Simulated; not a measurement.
# BH₃BrClO: molecular dynamics (part 1 of 4)

System: BH₃BrClO.
Method: RHF/def2-SVP.

It belongs to a series of runs on one base structure; here: dynamics from the highest image of the converged band. Figures and captions count atoms from 1; the log counts them from 0 in places.

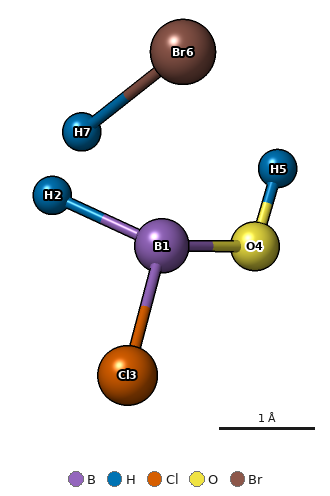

The structure as given in the input (ball-and-stick view, seen at a tilt; atoms are numbered from 1 in the order of the input).

## The input
```yaml
crystal:
  periodic: [false, false, false]
  atoms:
    - { symbol: B, position_ang: [0.176381, 0.060057, -0.016831] }
    - { symbol: H, position_ang: [0.181655, -0.394487, 1.247786] }
    - { symbol: Cl, position_ang: [1.802392, -0.067366, -0.664521] }
    - { symbol: O, position_ang: [-0.912574, -0.239824, -0.72188] }
    - { symbol: H, position_ang: [-1.752393, 0.010517, -0.367701] }
    - { symbol: Br, position_ang: [-0.189102, 2.260919, 0.990077] }
    - { symbol: H, position_ang: [0.046642, 0.532684, 1.380766] }
basis:
  gaussian: { orbitals: def2-SVP }
hamiltonian:
  xc: hf
md:
  timestep: 0.5
  n_steps: 200
  ensemble: nve
  temperature: 100.0
  initial_velocities: maxwell_boltzmann
  seed: 3166
```

Run as:
```bash
dft run input.yaml --threads 1 --pin off --max-ram 2048MiB --backend cpu --events-out ev --progress --plain --runs-dir out
```

## Log
```
Engine: dft, x86_64-unknown-linux-gnu
Functional definition: HF
  exchange = exact_x
  correlation = 0
969 factors; integrals over basis functions are off by at most 4.4e-4 eV
mean field evaluation 1: about -85242.2914 eV, gradient 3.3e1 eV
mean field evaluation 2: about -85242.3873 eV, gradient 3.4e1 eV
mean field evaluation 4: about -85244.9338 eV, gradient 2.6e0 eV
mean field evaluation 8: about -85244.9649 eV, gradient 2.0e-1 eV
mean field -85244.96504716 eV, -3132.6946843704 hartree, gradient 3.5e-5 eV, S^2 0.000000; 0 other end points of the search recorded, 0 dependent functions left out
the calculation of the forces begins
reference -85244.96504716 eV, -3132.6946843704 hartree; 34, 34 occupied and 59, 59 virtual orbitals, 969 factors
md step     0: t =     0.00 fs  T =   100.0 K  F+E_penalty+E_count = -85244.96504716 eV  E_kin = 0.064630 eV  conserved = -85244.90041716 eV  (36 SCF iters)
these checks for a lower state are left out or cut short: starts, cluster_reference, orbital_swaps, neighbouring_geometries, increment
969 factors; integrals over basis functions are off by at most 4.9e-4 eV
mean field evaluation 16: about -85244.9632 eV, gradient 8.4e-4 eV
mean field -85244.96320280 eV, -3132.6946165917 hartree, gradient 4.6e-5 eV, S^2 0.000000; 0 other end points of the search recorded, 0 dependent functions left out
the calculation of the forces begins
reference -85244.96320280 eV, -3132.6946165917 hartree; 34, 34 occupied and 59, 59 virtual orbitals, 969 factors
md step     1: t =     0.50 fs  T =    97.2 K  F+E_penalty+E_count = -85244.96320280 eV  E_kin = 0.062826 eV  conserved = -85244.90037697 eV  (36 SCF iters)
[... from here on the SCF iterations and repeated set-up lines of each step are left out, up to the last step ...]
md step     2: t =     1.00 fs  T =    89.5 K  F+E_penalty+E_count = -85244.95815979 eV  E_kin = 0.057857 eV  conserved = -85244.90030284 eV  (37 SCF iters)
md step     3: t =     1.50 fs  T =    78.6 K  F+E_penalty+E_count = -85244.95102483 eV  E_kin = 0.050808 eV  conserved = -85244.90021646 eV  (36 SCF iters)
md step     4: t =     2.00 fs  T =    66.5 K  F+E_penalty+E_count = -85244.94311646 eV  E_kin = 0.042978 eV  conserved = -85244.90013858 eV  (36 SCF iters)
md step     5: t =     2.50 fs  T =    55.0 K  F+E_penalty+E_count = -85244.93564173 eV  E_kin = 0.035560 eV  conserved = -85244.90008158 eV  (36 SCF iters)
md step     6: t =     3.00 fs  T =    45.6 K  F+E_penalty+E_count = -85244.92949818 eV  E_kin = 0.029451 eV  conserved = -85244.90004700 eV  (36 SCF iters)
md step     7: t =     3.50 fs  T =    39.0 K  F+E_penalty+E_count = -85244.92524049 eV  E_kin = 0.025211 eV  conserved = -85244.90002926 eV  (35 SCF iters)
md step     8: t =     4.00 fs  T =    35.8 K  F+E_penalty+E_count = -85244.92315854 eV  E_kin = 0.023136 eV  conserved = -85244.90002218 eV  (36 SCF iters)
md step     9: t =     4.50 fs  T =    36.1 K  F+E_penalty+E_count = -85244.92336746 eV  E_kin = 0.023343 eV  conserved = -85244.90002402 eV  (36 SCF iters)
md step    10: t =     5.00 fs  T =    39.9 K  F+E_penalty+E_count = -85244.92583449 eV  E_kin = 0.025797 eV  conserved = -85244.90003781 eV  (36 SCF iters)
md step    11: t =     5.50 fs  T =    46.8 K  F+E_penalty+E_count = -85244.93033493 eV  E_kin = 0.030267 eV  conserved = -85244.90006788 eV  (36 SCF iters)
md step    12: t =     6.00 fs  T =    56.1 K  F+E_penalty+E_count = -85244.93638946 eV  E_kin = 0.036274 eV  conserved = -85244.90011512 eV  (36 SCF iters)
md step    13: t =     6.50 fs  T =    66.7 K  F+E_penalty+E_count = -85244.94325532 eV  E_kin = 0.043082 eV  conserved = -85244.90017364 eV  (36 SCF iters)
md step    14: t =     7.00 fs  T =    77.0 K  F+E_penalty+E_count = -85244.95002286 eV  E_kin = 0.049792 eV  conserved = -85244.90023061 eV  (36 SCF iters)
md step    15: t =     7.50 fs  T =    86.0 K  F+E_penalty+E_count = -85244.95581970 eV  E_kin = 0.055550 eV  conserved = -85244.90026943 eV  (36 SCF iters)
md step    16: t =     8.00 fs  T =    92.5 K  F+E_penalty+E_count = -85244.96007125 eV  E_kin = 0.059796 eV  conserved = -85244.90027562 eV  (36 SCF iters)
md step    17: t =     8.50 fs  T =    96.7 K  F+E_penalty+E_count = -85244.96272583 eV  E_kin = 0.062483 eV  conserved = -85244.90024279 eV  (36 SCF iters)
md step    18: t =     9.00 fs  T =    99.3 K  F+E_penalty+E_count = -85244.96435148 eV  E_kin = 0.064176 eV  conserved = -85244.90017576 eV  (36 SCF iters)
md step    19: t =     9.50 fs  T =   102.1 K  F+E_penalty+E_count = -85244.96605768 eV  E_kin = 0.065969 eV  conserved = -85244.90008892 eV  (35 SCF iters)
md step    20: t =    10.00 fs  T =   107.2 K  F+E_penalty+E_count = -85244.96927358 eV  E_kin = 0.069275 eV  conserved = -85244.89999887 eV  (37 SCF iters)
md step    21: t =    10.50 fs  T =   116.9 K  F+E_penalty+E_count = -85244.97548641 eV  E_kin = 0.075569 eV  conserved = -85244.89991778 eV  (34 SCF iters)
md step    22: t =    11.00 fs  T =   133.4 K  F+E_penalty+E_count = -85244.98604750 eV  E_kin = 0.086197 eV  conserved = -85244.89985037 eV  (35 SCF iters)
md step    23: t =    11.50 fs  T =   158.3 K  F+E_penalty+E_count = -85245.00209201 eV  E_kin = 0.102295 eV  conserved = -85244.89979701 eV  (35 SCF iters)
md step    24: t =    12.00 fs  T =   193.1 K  F+E_penalty+E_count = -85245.02453063 eV  E_kin = 0.124771 eV  conserved = -85244.89976009 eV  (35 SCF iters)
md step    25: t =    12.50 fs  T =   238.7 K  F+E_penalty+E_count = -85245.05402035 eV  E_kin = 0.154270 eV  conserved = -85244.89975005 eV  (34 SCF iters)
md step    26: t =    13.00 fs  T =   295.6 K  F+E_penalty+E_count = -85245.09082819 eV  E_kin = 0.191039 eV  conserved = -85244.89978871 eV  (34 SCF iters)
md step    27: t =    13.50 fs  T =   363.0 K  F+E_penalty+E_count = -85245.13454195 eV  E_kin = 0.234633 eV  conserved = -85244.89990885 eV  (35 SCF iters)
md step    28: t =    14.00 fs  T =   438.6 K  F+E_penalty+E_count = -85245.18363604 eV  E_kin = 0.283484 eV  conserved = -85244.90015172 eV  (33 SCF iters)
md step    29: t =    14.50 fs  T =   517.4 K  F+E_penalty+E_count = -85245.23496060 eV  E_kin = 0.334410 eV  conserved = -85244.90055071 eV  (34 SCF iters)
md step    30: t =    15.00 fs  T =   591.5 K  F+E_penalty+E_count = -85245.28338047 eV  E_kin = 0.382281 eV  conserved = -85244.90109919 eV  (34 SCF iters)
md step    31: t =    15.50 fs  T =   650.4 K  F+E_penalty+E_count = -85245.32203637 eV  E_kin = 0.420336 eV  conserved = -85244.90169993 eV  (33 SCF iters)
md step    32: t =    16.00 fs  T =   683.6 K  F+E_penalty+E_count = -85245.34394141 eV  E_kin = 0.441822 eV  conserved = -85244.90211914 eV  (33 SCF iters)
md step    33: t =    16.50 fs  T =   686.1 K  F+E_penalty+E_count = -85245.34546387 eV  E_kin = 0.443445 eV  conserved = -85244.90201877 eV  (34 SCF iters)
md step    34: t =    17.00 fs  T =   665.2 K  F+E_penalty+E_count = -85245.33104881 eV  E_kin = 0.429896 eV  conserved = -85244.90115252 eV  (34 SCF iters)
md step    35: t =    17.50 fs  T =   644.5 K  F+E_penalty+E_count = -85245.31621395 eV  E_kin = 0.416521 eV  conserved = -85244.89969280 eV  (34 SCF iters)
md step    36: t =    18.00 fs  T =   659.0 K  F+E_penalty+E_count = -85245.32428705 eV  E_kin = 0.425903 eV  conserved = -85244.89838389 eV  (34 SCF iters)
md step    37: t =    18.50 fs  T =   738.2 K  F+E_penalty+E_count = -85245.37522857 eV  E_kin = 0.477098 eV  conserved = -85244.89813056 eV  (35 SCF iters)
md step    38: t =    19.00 fs  T =   887.3 K  F+E_penalty+E_count = -85245.47270011 eV  E_kin = 0.573480 eV  conserved = -85244.89922054 eV  (34 SCF iters)
md step    39: t =    19.50 fs  T =  1081.7 K  F+E_penalty+E_count = -85245.60014198 eV  E_kin = 0.699110 eV  conserved = -85244.90103202 eV  (35 SCF iters)
md step    40: t =    20.00 fs  T =  1279.9 K  F+E_penalty+E_count = -85245.72977606 eV  E_kin = 0.827180 eV  conserved = -85244.90259624 eV  (34 SCF iters)
md step    41: t =    20.50 fs  T =  1444.4 K  F+E_penalty+E_count = -85245.83681598 eV  E_kin = 0.933489 eV  conserved = -85244.90332648 eV  (34 SCF iters)
md step    42: t =    21.00 fs  T =  1555.6 K  F+E_penalty+E_count = -85245.90859650 eV  E_kin = 1.005385 eV  conserved = -85244.90321139 eV  (35 SCF iters)
md step    43: t =    21.50 fs  T =  1613.5 K  F+E_penalty+E_count = -85245.94536121 eV  E_kin = 1.042795 eV  conserved = -85244.90256608 eV  (35 SCF iters)
md step    44: t =    22.00 fs  T =  1631.1 K  F+E_penalty+E_count = -85245.95591933 eV  E_kin = 1.054181 eV  conserved = -85244.90173814 eV  (34 SCF iters)
md step    45: t =    22.50 fs  T =  1626.9 K  F+E_penalty+E_count = -85245.95245071 eV  E_kin = 1.051486 eV  conserved = -85244.90096464 eV  (35 SCF iters)
md step    46: t =    23.00 fs  T =  1619.1 K  F+E_penalty+E_count = -85245.94675453 eV  E_kin = 1.046396 eV  conserved = -85244.90035846 eV  (34 SCF iters)
md step    47: t =    23.50 fs  T =  1622.1 K  F+E_penalty+E_count = -85245.94832545 eV  E_kin = 1.048378 eV  conserved = -85244.89994706 eV  (34 SCF iters)
md step    48: t =    24.00 fs  T =  1646.4 K  F+E_penalty+E_count = -85245.96375620 eV  E_kin = 1.064039 eV  conserved = -85244.89971739 eV  (35 SCF iters)
md step    49: t =    24.50 fs  T =  1697.6 K  F+E_penalty+E_count = -85245.99680501 eV  E_kin = 1.097154 eV  conserved = -85244.89965067 eV  (35 SCF iters)
md step    50: t =    25.00 fs  T =  1777.6 K  F+E_penalty+E_count = -85246.04861071 eV  E_kin = 1.148872 eV  conserved = -85244.89973904 eV  (34 SCF iters)
md step    51: t =    25.50 fs  T =  1884.3 K  F+E_penalty+E_count = -85246.11778422 eV  E_kin = 1.217797 eV  conserved = -85244.89998767 eV  (35 SCF iters)
md step    52: t =    26.00 fs  T =  2011.3 K  F+E_penalty+E_count = -85246.20033758 eV  E_kin = 1.299933 eV  conserved = -85244.90040490 eV  (35 SCF iters)
md step    53: t =    26.50 fs  T =  2148.6 K  F+E_penalty+E_count = -85246.28959781 eV  E_kin = 1.388612 eV  conserved = -85244.90098563 eV  (34 SCF iters)
md step    54: t =    27.00 fs  T =  2281.7 K  F+E_penalty+E_count = -85246.37636821 eV  E_kin = 1.474681 eV  conserved = -85244.90168717 eV  (34 SCF iters)
md step    55: t =    27.50 fs  T =  2394.1 K  F+E_penalty+E_count = -85246.44969044 eV  E_kin = 1.547290 eV  conserved = -85244.90240092 eV  (34 SCF iters)
md step    56: t =    28.00 fs  T =  2469.0 K  F+E_penalty+E_count = -85246.49861751 eV  E_kin = 1.595689 eV  conserved = -85244.90292827 eV  (33 SCF iters)
md step    57: t =    28.50 fs  T =  2494.7 K  F+E_penalty+E_count = -85246.51529820 eV  E_kin = 1.612304 eV  conserved = -85244.90299420 eV  (33 SCF iters)
md step    58: t =    29.00 fs  T =  2470.5 K  F+E_penalty+E_count = -85246.49904067 eV  E_kin = 1.596681 eV  conserved = -85244.90236007 eV  (33 SCF iters)
md step    59: t =    29.50 fs  T =  2411.5 K  F+E_penalty+E_count = -85246.45959298 eV  E_kin = 1.558543 eV  conserved = -85244.90105028 eV  (33 SCF iters)
md step    60: t =    30.00 fs  T =  2347.0 K  F+E_penalty+E_count = -85246.41639762 eV  E_kin = 1.516850 eV  conserved = -85244.89954783 eV  (33 SCF iters)
md step    61: t =    30.50 fs  T =  2309.6 K  F+E_penalty+E_count = -85246.39134378 eV  E_kin = 1.492697 eV  conserved = -85244.89864630 eV  (33 SCF iters)
md step    62: t =    31.00 fs  T =  2318.6 K  F+E_penalty+E_count = -85246.39741057 eV  E_kin = 1.498515 eV  conserved = -85244.89889522 eV  (33 SCF iters)
md step    63: t =    31.50 fs  T =  2368.7 K  F+E_penalty+E_count = -85246.43102366 eV  E_kin = 1.530912 eV  conserved = -85244.90011181 eV  (35 SCF iters)
md step    64: t =    32.00 fs  T =  2434.0 K  F+E_penalty+E_count = -85246.47462881 eV  E_kin = 1.573082 eV  conserved = -85244.90154657 eV  (34 SCF iters)
md step    65: t =    32.50 fs  T =  2483.0 K  F+E_penalty+E_count = -85246.50726693 eV  E_kin = 1.604769 eV  conserved = -85244.90249789 eV  (33 SCF iters)
md step    66: t =    33.00 fs  T =  2494.3 K  F+E_penalty+E_count = -85246.51476820 eV  E_kin = 1.612054 eV  conserved = -85244.90271385 eV  (33 SCF iters)
md step    67: t =    33.50 fs  T =  2462.3 K  F+E_penalty+E_count = -85246.49373377 eV  E_kin = 1.591389 eV  conserved = -85244.90234448 eV  (35 SCF iters)
md step    68: t =    34.00 fs  T =  2395.1 K  F+E_penalty+E_count = -85246.44964909 eV  E_kin = 1.547963 eV  conserved = -85244.90168615 eV  (37 SCF iters)
md step    69: t =    34.50 fs  T =  2308.0 K  F+E_penalty+E_count = -85246.39262046 eV  E_kin = 1.491633 eV  conserved = -85244.90098757 eV  (37 SCF iters)
md step    70: t =    35.00 fs  T =  2217.6 K  F+E_penalty+E_count = -85246.33360460 eV  E_kin = 1.433212 eV  conserved = -85244.90039242 eV  (37 SCF iters)
md step    71: t =    35.50 fs  T =  2138.7 K  F+E_penalty+E_count = -85246.28216511 eV  E_kin = 1.382217 eV  conserved = -85244.89994816 eV  (36 SCF iters)
md step    72: t =    36.00 fs  T =  2082.5 K  F+E_penalty+E_count = -85246.24560311 eV  E_kin = 1.345948 eV  conserved = -85244.89965473 eV  (38 SCF iters)
md step    73: t =    36.50 fs  T =  2056.9 K  F+E_penalty+E_count = -85246.22884419 eV  E_kin = 1.329346 eV  conserved = -85244.89949802 eV  (36 SCF iters)
md step    74: t =    37.00 fs  T =  2065.8 K  F+E_penalty+E_count = -85246.23457646 eV  E_kin = 1.335106 eV  conserved = -85244.89947014 eV  (38 SCF iters)
md step    75: t =    37.50 fs  T =  2110.1 K  F+E_penalty+E_count = -85246.26334203 eV  E_kin = 1.363770 eV  conserved = -85244.89957201 eV  (38 SCF iters)
md step    76: t =    38.00 fs  T =  2187.4 K  F+E_penalty+E_count = -85246.31349850 eV  E_kin = 1.413686 eV  conserved = -85244.89981279 eV  (37 SCF iters)
md step    77: t =    38.50 fs  T =  2291.3 K  F+E_penalty+E_count = -85246.38108082 eV  E_kin = 1.480877 eV  conserved = -85244.90020347 eV  (38 SCF iters)
md step    78: t =    39.00 fs  T =  2412.1 K  F+E_penalty+E_count = -85246.45967816 eV  E_kin = 1.558936 eV  conserved = -85244.90074223 eV  (38 SCF iters)
md step    79: t =    39.50 fs  T =  2536.2 K  F+E_penalty+E_count = -85246.54052826 eV  E_kin = 1.639131 eV  conserved = -85244.90139697 eV  (38 SCF iters)
md step    80: t =    40.00 fs  T =  2647.4 K  F+E_penalty+E_count = -85246.61314219 eV  E_kin = 1.711039 eV  conserved = -85244.90210327 eV  (37 SCF iters)
md step    81: t =    40.50 fs  T =  2729.5 K  F+E_penalty+E_count = -85246.66669344 eV  E_kin = 1.764061 eV  conserved = -85244.90263276 eV  (37 SCF iters)
md step    82: t =    41.00 fs  T =  2769.8 K  F+E_penalty+E_count = -85246.69289295 eV  E_kin = 1.790132 eV  conserved = -85244.90276136 eV  (37 SCF iters)
md step    83: t =    41.50 fs  T =  2765.5 K  F+E_penalty+E_count = -85246.68960196 eV  E_kin = 1.787346 eV  conserved = -85244.90225554 eV  (37 SCF iters)
md step    84: t =    42.00 fs  T =  2727.9 K  F+E_penalty+E_count = -85246.66411513 eV  E_kin = 1.763013 eV  conserved = -85244.90110245 eV  (37 SCF iters)
md step    85: t =    42.50 fs  T =  2681.9 K  F+E_penalty+E_count = -85246.63304717 eV  E_kin = 1.733343 eV  conserved = -85244.89970426 eV  (37 SCF iters)
md step    86: t =    43.00 fs  T =  2657.5 K  F+E_penalty+E_count = -85246.61632571 eV  E_kin = 1.717535 eV  conserved = -85244.89879082 eV  (35 SCF iters)
md step    87: t =    43.50 fs  T =  2673.5 K  F+E_penalty+E_count = -85246.62683139 eV  E_kin = 1.727903 eV  conserved = -85244.89892816 eV  (34 SCF iters)
md step    88: t =    44.00 fs  T =  2727.0 K  F+E_penalty+E_count = -85246.66252555 eV  E_kin = 1.762491 eV  conserved = -85244.90003425 eV  (36 SCF iters)
md step    89: t =    44.50 fs  T =  2794.6 K  F+E_penalty+E_count = -85246.70760540 eV  E_kin = 1.806157 eV  conserved = -85244.90144808 eV  (37 SCF iters)
md step    90: t =    45.00 fs  T =  2845.9 K  F+E_penalty+E_count = -85246.74174694 eV  E_kin = 1.839273 eV  conserved = -85244.90247382 eV  (36 SCF iters)
md step    91: t =    45.50 fs  T =  2858.2 K  F+E_penalty+E_count = -85246.75005165 eV  E_kin = 1.847244 eV  conserved = -85244.90280732 eV  (36 SCF iters)
md step    92: t =    46.00 fs  T =  2824.0 K  F+E_penalty+E_count = -85246.72767471 eV  E_kin = 1.825134 eV  conserved = -85244.90254085 eV  (37 SCF iters)
md step    93: t =    46.50 fs  T =  2749.2 K  F+E_penalty+E_count = -85246.67876062 eV  E_kin = 1.776822 eV  conserved = -85244.90193816 eV  (37 SCF iters)
md step    94: t =    47.00 fs  T =  2648.1 K  F+E_penalty+E_count = -85246.61270234 eV  E_kin = 1.711460 eV  conserved = -85244.90124248 eV  (36 SCF iters)
md step    95: t =    47.50 fs  T =  2537.4 K  F+E_penalty+E_count = -85246.54051226 eV  E_kin = 1.639908 eV  conserved = -85244.90060426 eV  (38 SCF iters)
md step    96: t =    48.00 fs  T =  2432.9 K  F+E_penalty+E_count = -85246.47246748 eV  E_kin = 1.572376 eV  conserved = -85244.90009111 eV  (35 SCF iters)
md step    97: t =    48.50 fs  T =  2347.6 K  F+E_penalty+E_count = -85246.41697169 eV  E_kin = 1.517249 eV  conserved = -85244.89972248 eV  (35 SCF iters)
md step    98: t =    49.00 fs  T =  2291.0 K  F+E_penalty+E_count = -85246.38017378 eV  E_kin = 1.480646 eV  conserved = -85244.89952730 eV  (34 SCF iters)
md step    99: t =    49.50 fs  T =  2268.8 K  F+E_penalty+E_count = -85246.36575150 eV  E_kin = 1.466299 eV  conserved = -85244.89945213 eV  (35 SCF iters)
md step   100: t =    50.00 fs  T =  2283.0 K  F+E_penalty+E_count = -85246.37504320 eV  E_kin = 1.475522 eV  conserved = -85244.89952088 eV  (35 SCF iters)
md step   101: t =    50.50 fs  T =  2332.1 K  F+E_penalty+E_count = -85246.40695209 eV  E_kin = 1.507219 eV  conserved = -85244.89973339 eV  (35 SCF iters)
md step   102: t =    51.00 fs  T =  2410.5 K  F+E_penalty+E_count = -85246.45799657 eV  E_kin = 1.557907 eV  conserved = -85244.90008934 eV  (35 SCF iters)
md step   103: t =    51.50 fs  T =  2509.3 K  F+E_penalty+E_count = -85246.52234463 eV  E_kin = 1.621757 eV  conserved = -85244.90058795 eV  (35 SCF iters)
md step   104: t =    52.00 fs  T =  2615.9 K  F+E_penalty+E_count = -85246.59189090 eV  E_kin = 1.690677 eV  conserved = -85244.90121402 eV  (36 SCF iters)
md step   105: t =    52.50 fs  T =  2715.0 K  F+E_penalty+E_count = -85246.65658940 eV  E_kin = 1.754682 eV  conserved = -85244.90190731 eV  (34 SCF iters)
md step   106: t =    53.00 fs  T =  2789.7 K  F+E_penalty+E_count = -85246.70548387 eV  E_kin = 1.802959 eV  conserved = -85244.90252465 eV  (34 SCF iters)
md step   107: t =    53.50 fs  T =  2825.5 K  F+E_penalty+E_count = -85246.72896248 eV  E_kin = 1.826137 eV  conserved = -85244.90282503 eV  (34 SCF iters)
md step   108: t =    54.00 fs  T =  2815.8 K  F+E_penalty+E_count = -85246.72237332 eV  E_kin = 1.819839 eV  conserved = -85244.90253404 eV  (33 SCF iters)
md step   109: t =    54.50 fs  T =  2767.2 K  F+E_penalty+E_count = -85246.68994547 eV  E_kin = 1.788414 eV  conserved = -85244.90153128 eV  (33 SCF iters)
md step   110: t =    55.00 fs  T =  2701.8 K  F+E_penalty+E_count = -85246.64625868 eV  E_kin = 1.746168 eV  conserved = -85244.90009050 eV  (33 SCF iters)
md step   111: t =    55.50 fs  T =  2650.7 K  F+E_penalty+E_count = -85246.61202294 eV  E_kin = 1.713117 eV  conserved = -85244.89890608 eV  (33 SCF iters)
```

Time and hardware: the run behind this (7 atoms in its input) took 3.9 min of wall time on one thread of Intel Xeon 6975P-C (Granite Rapids), with a peak memory of 0.2 GiB. The host was shared, so the time is rough. The program was a development build.
